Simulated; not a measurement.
# Si7P: what the fields show

The calculation's input:

```
crystal:
  lattice:
    - [3.8014906404, 2.1947916445, 6.4738361227]
    - [-3.8014906404, 2.1947916445, 6.4738361227]
    - [0.0, -4.3895832891, 6.4738361227]
  atoms:
    - { symbol: Si, position: [0.438500503, 0.438500503, 0.438500503] }
    - { symbol: Si, position: [0.561499497, 0.561499497, 0.561499497] }
    - { symbol: Si, position: [0.4389767404, 0.937211076, 0.4389767404] }
    - { symbol: Si, position: [0.5610232596, 0.062788924, 0.5610232596] }
    - { symbol: Si, position: [0.4389767404, 0.4389767404, 0.937211076] }
    - { symbol: Si, position: [0.5610232596, 0.5610232596, 0.062788924] }
    - { symbol: Si, position: [0.0589460824, 0.0589460824, 0.5625678243] }
    - { symbol: Si, position: [0.5625678243, 0.0589460824, 0.0589460824] }
    - { symbol: Si, position: [0.0589460824, 0.5625678243, 0.0589460824] }
    - { symbol: Si, position: [0.9410539176, 0.9410539176, 0.4374321757] }
    - { symbol: Si, position: [0.4374321757, 0.9410539176, 0.9410539176] }
    - { symbol: Si, position: [0.9410539176, 0.4374321757, 0.9410539176] }
    - { symbol: Si, position: [0.062788924, 0.5610232596, 0.5610232596] }
    - { symbol: Si, position: [0.937211076, 0.4389767404, 0.4389767404] }
    - { symbol: P, position: [0.9293780641, 0.9293780641, 0.9293780641] }
    - { symbol: P, position: [0.0706219359, 0.0706219359, 0.0706219359] }
basis:
  ecutwfc: 420
kpoints:
  mp_grid: { grid: [6, 6, 6] }
  band_path:
    path:
      - [[0.0, 0.0, 0.0], [0.5, 0.5, 0.5], [0.75670808, 0.24329192, 0.5]]
      - [[0.5, -0.24329192, 0.24329192], [0.5, 0.0, 0.0], [0.0, 0.0, 0.0], [0.37164596, -0.37164596, 0.0]]
      - [[0.62835404, 0.0, 0.37164596], [0.5, 0.0, 0.5], [0.0, 0.0, 0.0]]
    npoints: 10
hamiltonian:
  xc: pbe
scf:
  occupations: { method: gaussian, width: 0.1 }
  n_extra_bands: 40
output:
  forces: true
  stress: true
  eigenvalues: true
  populations: true
  dos: { projected: true, de: 0.02, nscf_kmesh: { grid: [8, 8, 8] } }
  bader: false
  write_density: true
  write_potential: true
  elf: true
  volumetric_format: npy
```

Launched as:

```sh
dft run input.yaml --threads 1 --pin off --max-ram 2560MiB --backend cpu --events-out ev --progress --plain --runs-dir out
```

Below, planes, directions and counts refer to the conventional cell (a = 7.60 Å, b = 7.60 Å, c = 19.42 Å, α = 90.00°, β = 90.00°, γ = 120.00°).

Space group R-3m; a generated structure, not necessarily the stable one.

All numbers below come from DFT PBE, scalar-relativistic, plane waves, PAW.

Core electrons are frozen (PAW), and the valence fields are smoothed inside the atomic spheres.

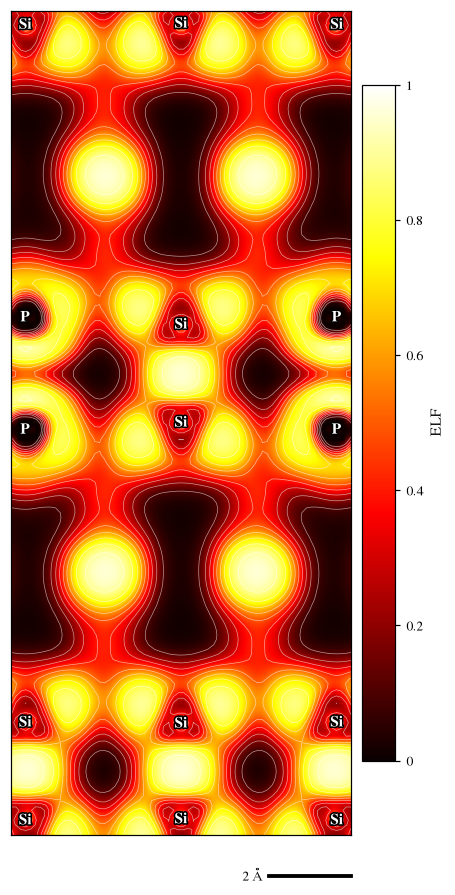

Figure 1. Electron localisation function on the (100) plane of the conventional cell.

What do the fields say about this system?

Answer.
- The section cuts through Si and P sites.
- Si–Si (2.34 Å): the ELF peaks at about 0.95 between the atoms.
- Si–Si (2.39 Å): the ELF peaks at about 0.95 between the atoms.

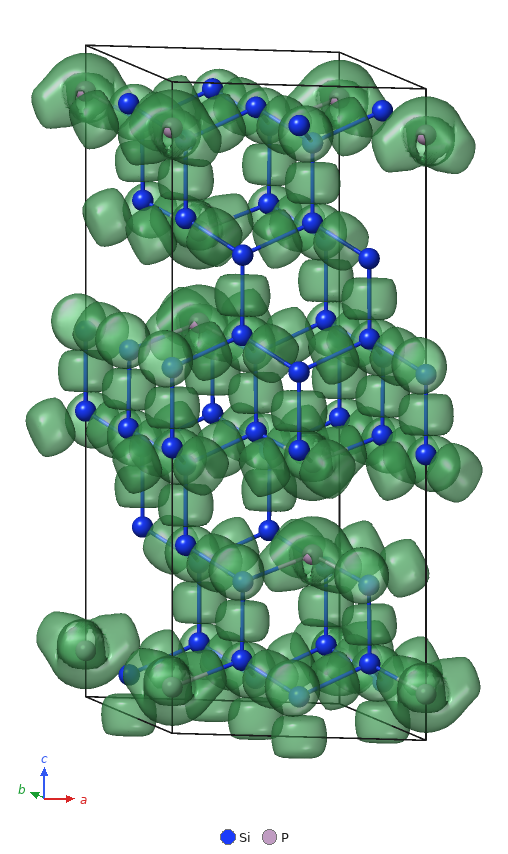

Figure 2. Isosurface of the ELF at 0.7 (green), seen slightly off an axis. Only the valence region is drawn (cores and ρ < 0.01 e/Å³ removed). Sticks mark near contacts.

Where are the electrons localised?

Answer. The surface consists of 75 regions between bonded Si–Si atoms and six regions on P in which the atom's valence shell and bonds are merged, counted in one cell of 48 atoms. Any copies at cell faces, edges or corners count once. Along the contacts the grid gives the following. Si–P (2.29 Å): the ELF peaks at about 0.90 between the atoms.

Metal or insulator at this level of theory?

Answer. It is metallic or semimetallic at this level of theory: no gap opens.

The PBE single point behind this (16 atoms in its input) took 2.6 min of wall time on one thread of Intel Xeon Platinum 8488C (Sapphire Rapids), with a peak memory of 1.3 GiB. The host was shared, and the program was a development build.
